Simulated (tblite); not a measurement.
**CH6B2Si (SMILES CB1B[SiH2]1), step by step**

Wanted: a single-point energy (GFN2-xTB), then the energy (GFN2-xTB), then a single-point energy (GFN2-xTB), then the energy (GFN2-xTB), then the energy (GFN2-xTB), then the energy (GFN2-xTB), then a single-point energy (GFN2-xTB) of CH6B2Si. 

Program for the calculation: tblite 0.8.0.

### 1 The structure to begin with

The species is CH6B2Si (10 atoms), meant as a singlet with charge 0. SMILES: `CB1B[SiH2]1`. The shape is that of a GFN2-xTB optimisation.

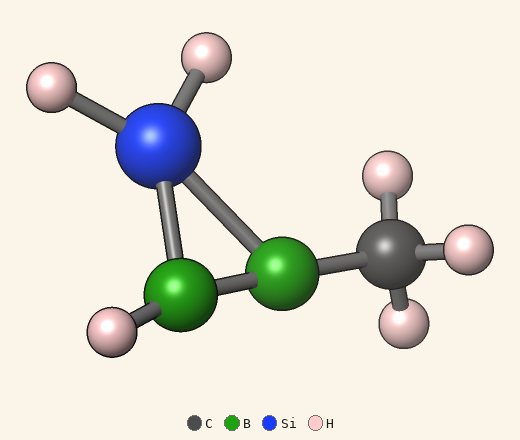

Viewed from a chosen angle; carbon dark grey, boron green, silicon blue, hydrogen pink.

### 2 The energy at GFN2-xTB (GB ε = 1.5) (run 1)

calc.py reads:

```python
import json
import numpy as np
from tblite.interface import Calculator
from tblite.interface import symbols_to_numbers

geometry = """
C     -1.276180     0.773980    -0.783930
B     -0.363110    -0.449200    -0.402320
B      0.477840    -1.623460    -0.067940
Si     1.228460    -0.140330     0.917570
H     -1.029230     1.680450    -0.230040
H     -1.201500     1.023460    -1.844000
H     -2.329830     0.565340    -0.590840
H      0.961370    -2.678900     0.024580
H      1.123410     1.304420     1.221720
H      2.408780    -0.455760     1.755210
"""
lines = [l.split() for l in geometry.strip().splitlines()]
symbols = [l[0] for l in lines]
numbers = np.array(symbols_to_numbers(symbols))
positions = np.array([l[1:4] for l in lines], float) / 0.52917721

calculator = Calculator("GFN2-xTB", numbers, positions, charge=0, uhf=0)
calculator.add("gb-solvation", 1.5, "p16")
result = calculator.singlepoint()

print(f"E(total): {result.get('energy') * 2625.4996:.8f} kJ/mol")
eps = np.atleast_2d(result.get("orbital-energies")) * 27.211386
occ = np.atleast_2d(result.get("orbital-occupations"))
filled = occ.sum(axis=0) if eps.shape[0] == 1 else occ[0]
homo = np.nonzero(filled > 0.5)[0].max()
print("  MO   occupation   energy/eV")
for i in range(max(0, homo - 4), min(eps.shape[1], homo + 5)):
    print(f"{i + 1:4d} {filled[i]:10.4f} {eps[0, i]:12.4f}")
mu = result.get("dipole") * 2.541746
print(f"Dipole moment: {np.linalg.norm(mu):.4f} D, components " + " ".join(f"{c:.4f}" for c in mu))
q = result.get("charges")
print("Charges:", " ".join(f"{s}{i + 1}={c:+.4f}" for i, (s, c) in enumerate(zip(symbols, q))))
out = {k: np.asarray(result.get(k)).tolist() for k in ("energy", "gradient", "charges", "dipole", "orbital-energies", "orbital-occupations")}
out.update(symbols=symbols, positions=(positions * 0.529177210903).tolist())
json.dump(out, open("results.json", "w"))
```

Started as:

```bash
python calc.py
```

Log:

```text
------------------------------------------------------------
  cycle        total energy    energy error   density error
------------------------------------------------------------
      1     -9.092016199297  -9.2262398E+00   4.0842454E-01
      2     -8.799536285769   2.9247991E-01   2.9314603E-01
      3     -9.029829823564  -2.3029354E-01   2.7069334E-01
      4     -9.162743334606  -1.3291351E-01   1.3556722E-01
      5     -9.259259860095  -9.6516525E-02   8.9217544E-02
      6     -9.279184815012  -1.9924955E-02   6.9589508E-02
      7     -9.292439115535  -1.3254301E-02   2.6411160E-02
      8     -9.295094200957  -2.6550854E-03   1.2673268E-02
      9     -9.295039594373   5.4606584E-05   6.5096390E-03
     10     -9.295047114096  -7.5197226E-06   6.2746417E-03
     11     -9.295207072967  -1.5995887E-04   7.0910349E-04
     12     -9.295207345285  -2.7231808E-07   6.8026875E-04
     13     -9.295209469277  -2.1239919E-06   2.0304133E-04
     14     -9.295209706512  -2.3723527E-07   4.0950364E-05
     15     -9.295209705318   1.1942642E-09   2.4902508E-05
     16     -9.295209708860  -3.5426844E-09   3.5697314E-06
------------------------------------------------------------

 total:                                   0.006 sec
E(total): -24404.56937253 kJ/mol
  MO   occupation   energy/eV
   6     2.0000     -11.5517
   7     2.0000     -11.0703
   8     2.0000     -10.5581
   9     2.0000      -9.2158
  10     2.0000      -8.1761
  11     0.0000      -5.9564
  12     0.0000      -5.6957
  13     0.0000      -3.4214
  14     0.0000      -3.1586
Dipole moment: 1.6014 D, components 0.5848 1.2606 0.7959
Charges: C1=-0.1806 B2=+0.0869 B3=-0.0041 Si4=+0.4132 H5=+0.0074 H6=+0.0196 H7=+0.0212 H8=-0.0929 H9=-0.1326 H10=-0.1380
```

It took 0.31 s on 1 thread of Intel Xeon at 2.50GHz (Skylake/Cascade Lake), shared host.

### 3 A single-point energy at GFN2-xTB (GB ε = 2) (run 2)

job.py reads:

```python
import json
import numpy as np
from tblite.interface import Calculator
from tblite.interface import symbols_to_numbers

geometry = """
C     -1.276180     0.773980    -0.783930
B     -0.363110    -0.449200    -0.402320
B      0.477840    -1.623460    -0.067940
Si     1.228460    -0.140330     0.917570
H     -1.029230     1.680450    -0.230040
H     -1.201500     1.023460    -1.844000
H     -2.329830     0.565340    -0.590840
H      0.961370    -2.678900     0.024580
H      1.123410     1.304420     1.221720
H      2.408780    -0.455760     1.755210
"""
lines = [l.split() for l in geometry.strip().splitlines()]
symbols = [l[0] for l in lines]
numbers = np.array(symbols_to_numbers(symbols))
positions = np.array([l[1:4] for l in lines], float) / 0.529177210903

calculator = Calculator("GFN2-xTB", numbers, positions, charge=0, uhf=0)
calculator.add("gb-solvation", 2, "p16")
res = calculator.singlepoint()

print(f"E(total): {res.get('energy') * 2625.4996:.8f} kJ/mol")
eps = np.atleast_2d(res.get("orbital-energies")) * 27.211386
occ = np.atleast_2d(res.get("orbital-occupations"))
filled = occ.sum(axis=0) if eps.shape[0] == 1 else occ[0]
homo = np.nonzero(filled > 0.5)[0].max()
print(f"HOMO {eps[0, homo]:.4f} eV")
if homo + 1 < eps.shape[1]:
    print(f"LUMO {eps[0, homo + 1]:.4f} eV, gap {eps[0, homo + 1] - eps[0, homo]:.4f} eV")
mu = res.get("dipole") * 2.541746
print(f"Dipole moment: {np.linalg.norm(mu):.4f} D, components " + " ".join(f"{c:.4f}" for c in mu))
q = res.get("charges")
print("Charges:", " ".join(f"{s}{i + 1}={c:+.4f}" for i, (s, c) in enumerate(zip(symbols, q))))
out = {k: np.asarray(res.get(k)).tolist() for k in ("energy", "gradient", "charges", "dipole", "orbital-energies", "orbital-occupations")}
out.update(symbols=symbols, positions=(positions * 0.529177210903).tolist())
json.dump(out, open("results.json", "w"))
```

Started as:

```bash
python job.py
```

Log:

```text
------------------------------------------------------------
  cycle        total energy    energy error   density error
------------------------------------------------------------
      1     -9.096915993336  -9.2311396E+00   4.0842454E-01
      2     -8.836936857553   2.5997914E-01   2.8798240E-01
      3     -9.046907471309  -2.0997061E-01   2.6695783E-01
      4     -9.179808271882  -1.3290080E-01   1.2949275E-01
      5     -9.264453565806  -8.4645294E-02   8.5697766E-02
      6     -9.281929396598  -1.7475831E-02   6.6803024E-02
      7     -9.293151522853  -1.1222126E-02   2.4849310E-02
      8     -9.295476997373  -2.3254745E-03   1.1576180E-02
      9     -9.295435693551   4.1303822E-05   6.0644391E-03
     10     -9.295457985665  -2.2292114E-05   5.8968489E-03
     11     -9.295588777201  -1.3079154E-04   7.9498556E-04
     12     -9.295590484974  -1.7077729E-06   5.8315376E-04
     13     -9.295591891408  -1.4064342E-06   2.3917461E-04
     14     -9.295592216042  -3.2463323E-07   3.9976876E-05
     15     -9.295592212737   3.3048249E-09   2.9855704E-05
     16     -9.295592217945  -5.2086442E-09   2.6619080E-06
------------------------------------------------------------

 total:                                   0.010 sec
E(total): -24405.57364998 kJ/mol
HOMO -8.1626 eV
LUMO -5.9415 eV, gap 2.2211 eV
Dipole moment: 1.6095 D, components 0.6008 1.2562 0.8072
Charges: C1=-0.1812 B2=+0.0876 B3=-0.0031 Si4=+0.4177 H5=+0.0068 H6=+0.0189 H7=+0.0204 H8=-0.0946 H9=-0.1334 H10=-0.1391
```

Wall time 0.31 s (1 thread of Intel Xeon at 2.50GHz (Skylake/Cascade Lake), shared host).

Run 3 isn't shown in full; the table further down has it.

### 4 A single-point energy at GFN2-xTB (GB ε = 8) (run 4)

script.py reads:

```python
# GFN2-xTB single point
import json
import numpy as np
from tblite.interface import Calculator

symbols = ["C", "B", "B", "Si", "H", "H", "H", "H", "H", "H"]
numbers = np.array([6, 5, 5, 14, 1, 1, 1, 1, 1, 1])
positions = np.array([
    [-1.276180, 0.773980, -0.783930],
    [-0.363110, -0.449200, -0.402320],
    [0.477840, -1.623460, -0.067940],
    [1.228460, -0.140330, 0.917570],
    [-1.029230, 1.680450, -0.230040],
    [-1.201500, 1.023460, -1.844000],
    [-2.329830, 0.565340, -0.590840],
    [0.961370, -2.678900, 0.024580],
    [1.123410, 1.304420, 1.221720],
    [2.408780, -0.455760, 1.755210],
]) / 0.52917721

calculator = Calculator("GFN2-xTB", numbers, positions, charge=0, uhf=0)
calculator.add("gb-solvation", 8, "p16")
res = calculator.singlepoint()

print(f"Total energy: {res.get('energy') * 627.5095:.8f} kcal/mol")
eps = np.atleast_2d(res.get("orbital-energies")) * 27.211386
occ = np.atleast_2d(res.get("orbital-occupations"))
filled = occ.sum(axis=0) if eps.shape[0] == 1 else occ[0]
homo = np.nonzero(filled > 0.5)[0].max()
print("  MO   occupation   energy/eV")
for i in range(max(0, homo - 4), min(eps.shape[1], homo + 5)):
    print(f"{i + 1:4d} {filled[i]:10.4f} {eps[0, i]:12.4f}")
mu = res.get("dipole") * 2.541746
print(f"dipole: {np.linalg.norm(mu):.4f} D, components " + " ".join(f"{c:.4f}" for c in mu))
q = res.get("charges")
print("Charges:", " ".join(f"{s}{i + 1}={c:+.4f}" for i, (s, c) in enumerate(zip(symbols, q))))
out = {k: np.asarray(res.get(k)).tolist() for k in ("energy", "gradient", "charges", "dipole", "orbital-energies", "orbital-occupations")}
out.update(symbols=symbols, positions=(positions * 0.529177210903).tolist())
json.dump(out, open("results.json", "w"))
```

Started as:

```bash
python script.py
```

Log:

```text
------------------------------------------------------------
  cycle        total energy    energy error   density error
------------------------------------------------------------
      1     -9.107940529226  -9.2421641E+00   4.0842454E-01
      2     -8.914594656098   1.9334587E-01   2.7638083E-01
      3     -9.082666526220  -1.6807187E-01   2.5818567E-01
      4     -9.213745634230  -1.3107911E-01   1.1546716E-01
      5     -9.274696785935  -6.0951152E-02   7.6987277E-02
      6     -9.288128611911  -1.3431826E-02   5.8431610E-02
      7     -9.294894653031  -6.7660411E-03   2.1057384E-02
      8     -9.296343770295  -1.4491173E-03   9.9980749E-03
      9     -9.296384535137  -4.0764842E-05   4.8777895E-03
     10     -9.296419429402  -3.4894265E-05   4.7968207E-03
     11     -9.296490227937  -7.0798536E-05   8.3821869E-04
     12     -9.296492864459  -2.6365217E-06   4.8827042E-04
     13     -9.296493511618  -6.4715889E-07   3.1427729E-04
     14     -9.296494041647  -5.3002938E-07   5.2451283E-05
     15     -9.296494047250  -5.6024767E-09   1.5751387E-05
------------------------------------------------------------

 total:                                   0.010 sec
Total energy: -5833.63833134 kcal/mol
  MO   occupation   energy/eV
   6     2.0000     -11.5390
   7     2.0000     -11.0434
   8     2.0000     -10.5363
   9     2.0000      -9.1733
  10     2.0000      -8.1286
  11     0.0000      -5.9042
  12     0.0000      -5.6445
  13     0.0000      -3.3736
  14     0.0000      -3.1113
dipole: 1.6330 D, components 0.6432 1.2456 0.8374
Charges: C1=-0.1824 B2=+0.0890 B3=-0.0007 Si4=+0.4283 H5=+0.0053 H6=+0.0170 H7=+0.0184 H8=-0.0985 H9=-0.1351 H10=-0.1414
```

It took 0.31 s on 1 thread of Intel Xeon at 2.50GHz (Skylake/Cascade Lake), shared host.

Runs 5 to 6 aren't shown in full; the table further down has their settings and results.

### 5 A single-point energy at GFN2-xTB (GB ε = 80) (run 7)

Edit calc.py of step 2 so:

```diff
@@ -20,9 +20,9 @@
 numbers = np.array(symbols_to_numbers(symbols))
-positions = np.array([l[1:4] for l in lines], float) / 0.52917721
+positions = np.array([l[1:4] for l in lines], float) / 0.529177210903
 
-calculator = Calculator("GFN2-xTB", numbers, positions, charge=0, uhf=0)
-calculator.add("gb-solvation", 1.5, "p16")
-result = calculator.singlepoint()
+calc = Calculator("GFN2-xTB", numbers, positions, charge=0, uhf=0)
+calc.add("gb-solvation", 80, "p16")
+result = calc.singlepoint()
 
-print(f"E(total): {result.get('energy') * 2625.4996:.8f} kJ/mol")
+print(f"total energy: {result.get('energy') * 2625.4996:.8f} kJ/mol")
 eps = np.atleast_2d(result.get("orbital-energies")) * 27.211386
@@ -35,3 +35,3 @@
 mu = result.get("dipole") * 2.541746
-print(f"Dipole moment: {np.linalg.norm(mu):.4f} D, components " + " ".join(f"{c:.4f}" for c in mu))
+print(f"|mu|: {np.linalg.norm(mu):.4f} D, components " + " ".join(f"{c:.4f}" for c in mu))
 q = result.get("charges")
```

Started as:

```bash
python calc.py
```

Log:

```text
------------------------------------------------------------
  cycle        total energy    energy error   density error
------------------------------------------------------------
      1     -9.111247890244  -9.2454715E+00   4.0842454E-01
      2     -8.936217244925   1.7503065E-01   2.7292199E-01
      3     -9.092686010853  -1.5646877E-01   2.5543813E-01
      4     -9.222718481282  -1.3003247E-01   1.1118876E-01
      5     -9.277478205567  -5.4759724E-02   7.4057435E-02
      6     -9.289902370906  -1.2424165E-02   5.5315002E-02
      7     -9.295413070537  -5.5106996E-03   1.9925637E-02
      8     -9.296608597972  -1.1955274E-03   9.7527282E-03
      9     -9.296682271462  -7.3673490E-05   4.4957042E-03
     10     -9.296719094399  -3.6822937E-05   4.3753692E-03
     11     -9.296772884480  -5.3790081E-05   8.3249412E-04
     12     -9.296775446944  -2.5624635E-06   4.8662085E-04
     13     -9.296776010810  -5.6386626E-07   3.3392504E-04
     14     -9.296776591157  -5.8034751E-07   6.8694568E-05
     15     -9.296776607740  -1.6583110E-08   9.2611539E-06
------------------------------------------------------------

 total:                                   0.012 sec
total energy: -24408.68326491 kJ/mol
  MO   occupation   energy/eV
   6     2.0000     -11.5359
   7     2.0000     -11.0361
   8     2.0000     -10.5308
   9     2.0000      -9.1631
  10     2.0000      -8.1173
  11     0.0000      -5.8918
  12     0.0000      -5.6324
  13     0.0000      -3.3623
  14     0.0000      -3.0997
|mu|: 1.6424 D, components 0.6585 1.2426 0.8484
Charges: C1=-0.1828 B2=+0.0894 B3=+0.0000 Si4=+0.4317 H5=+0.0048 H6=+0.0163 H7=+0.0178 H8=-0.0997 H9=-0.1356 H10=-0.1420
```

Run time: 0.41 s. Hardware: 1 thread of Intel Xeon at 2.50GHz (Skylake/Cascade Lake), shared host.

### 6 The series

```
run                  level  dielectric constant  energy (Eh)  dipole moment (D)  HOMO energy (eV)  LUMO energy (eV)  wall time
  1  GFN2-xTB (GB ε = 1.5)                  1.5    -9.295210               1.60             -8.18             -5.96     0.31 s
  2    GFN2-xTB (GB ε = 2)                    2    -9.295592               1.61             -8.16             -5.94     0.31 s
  3    GFN2-xTB (GB ε = 4)                    4    -9.296187               1.62             -8.14             -5.92     0.39 s
  4    GFN2-xTB (GB ε = 8)                    8    -9.296494               1.63             -8.13             -5.90     0.31 s
  5   GFN2-xTB (GB ε = 20)                   20    -9.296682               1.64             -8.12             -5.90     0.37 s
  6   GFN2-xTB (GB ε = 40)                   40    -9.296745               1.64             -8.12             -5.89     0.38 s
  7   GFN2-xTB (GB ε = 80)                   80    -9.296777               1.64             -8.12             -5.89     0.41 s
```

### 7 Outcome

```
                                 quantity        value
            run 7, GFN2-xTB: total energy  -9.29678 Eh
           run 7, GFN2-xTB: dipole moment       1.64 D
             run 7, GFN2-xTB: HOMO energy     -8.12 eV
             run 7, GFN2-xTB: LUMO energy     -5.89 eV
           run 7, GFN2-xTB: HOMO–LUMO gap      2.23 eV
run 7, GFN2-xTB: largest force on an atom   0.112 eV/Å
```

In words: Over the runs the total energy spans 0.043 eV. All runs together took 2.5 s, the longest 0.41 s.
